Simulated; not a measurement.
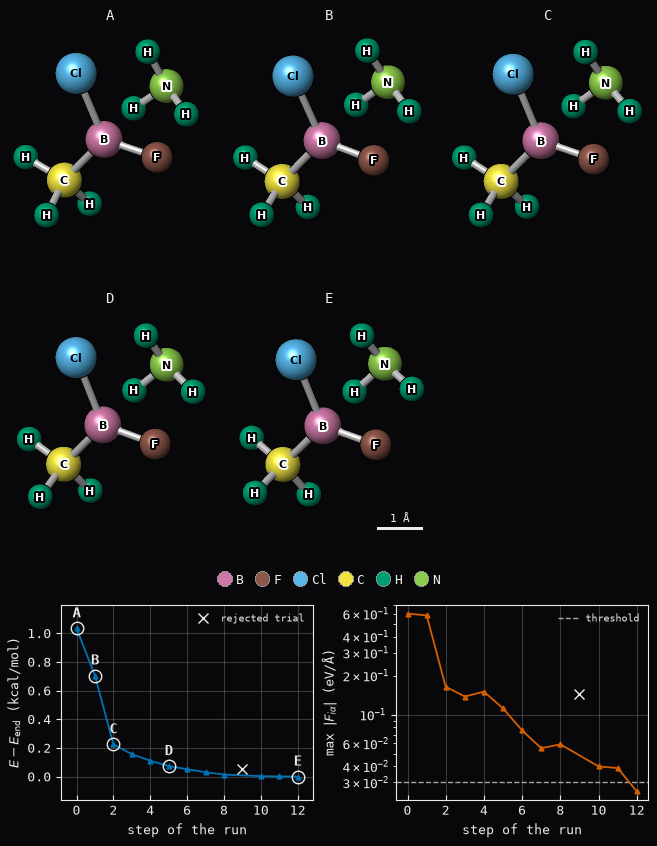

Frames of a relaxation of CH6BClFN, marked on the history of the run. Style: ball-and-stick. Shown from a free direction.

The run was meant to prepare an end point of a later path (reaction) calculation, from a guessed geometry; whether the relaxed structure still is that end point isn't judged here.

All numbers below come from RKS PBE-D4/def2-SVP.

Input
```yaml
crystal:
  periodic: [false, false, false]
  atoms:
    - { symbol: B, position_ang: [-0.029257, 0.262945, 0.09975] }
    - { symbol: F, position_ang: [-0.123104, 0.559184, 1.396589] }
    - { symbol: Cl, position_ang: [1.571083, 0.525685, -0.648989] }
    - { symbol: C, position_ang: [-1.303538, -0.035912, -0.754945] }
    - { symbol: H, position_ang: [-2.044222, -0.670822, -0.225337] }
    - { symbol: H, position_ang: [-1.807104, 0.946232, -0.92193] }
    - { symbol: H, position_ang: [-1.083085, -0.456993, -1.753247] }
    - { symbol: "N", position_ang: [0.420591, -2.303312, 0.986167] }
    - { symbol: H, position_ang: [-0.304633, -2.424339, 0.27387] }
    - { symbol: H, position_ang: [1.293152, -2.031599, 0.52088] }
    - { symbol: H, position_ang: [0.144116, -1.53507, 1.629393] }
basis:
  gaussian: { orbitals: def2-SVP }
hamiltonian:
  xc: pbe
  dispersion: d4
relax:
  f_tol: 0.03
  max_steps: 50
```

Launched with:
```bash
dft run input.yaml --threads 2 --pin off --max-ram 3072MiB --backend cpu --events-out ev --progress --plain --runs-dir out
```

Q: Describe the path.

A: Over 11 accepted moves (12 points after the start) the energy falls by 1.03 kcal/mol. Largest force component: 0.6 eV/Å at the start, 0.026 eV/Å at the end. The line search rejected the trial step at point 9 of the run, counted from 0. The largest move after the best rigid fit is that of H11, 0.30 Å. Largest moves by element: H 0.30 Å, N 0.15 Å, F 0.12 Å, Cl 0.11 Å, B 0.10 Å, C 0.04 Å. Among the contacts that change: N8–H11 1.039 → 1.026 Å, B1–F2 1.334 → 1.338 Å. Cost: 16 s on 2 threads of Intel(R) Xeon(R) 6975P-C (Granite Rapids), on a shared host, peak memory 0.19 GiB. From step 0 to 1: H11 moves most (0.18 Å), energy −0.33 kcal/mol. From step 1 to 2: H9 moves most (0.08 Å), energy −0.48 kcal/mol. From step 2 to 5: H atoms move most (0.09 Å), energy −0.15 kcal/mol. From step 5 to 12: H6 moves most (0.13 Å), energy −0.07 kcal/mol.

```csv
step,"E − E(0), kcal/mol","largest force component, eV/Å",note
0,0.00,0.6022,
1,-0.33,0.5840,
2,-0.81,0.1644,
3,-0.88,0.1380,
4,-0.92,0.1507,
5,-0.96,0.1119,
6,-0.98,0.0756,
7,-1.00,0.0551,
8,-1.02,0.0591,
9,-0.98,0.1436,rejected
10,-1.03,0.0399,
11,-1.03,0.0387,
12,-1.03,0.0256,
```
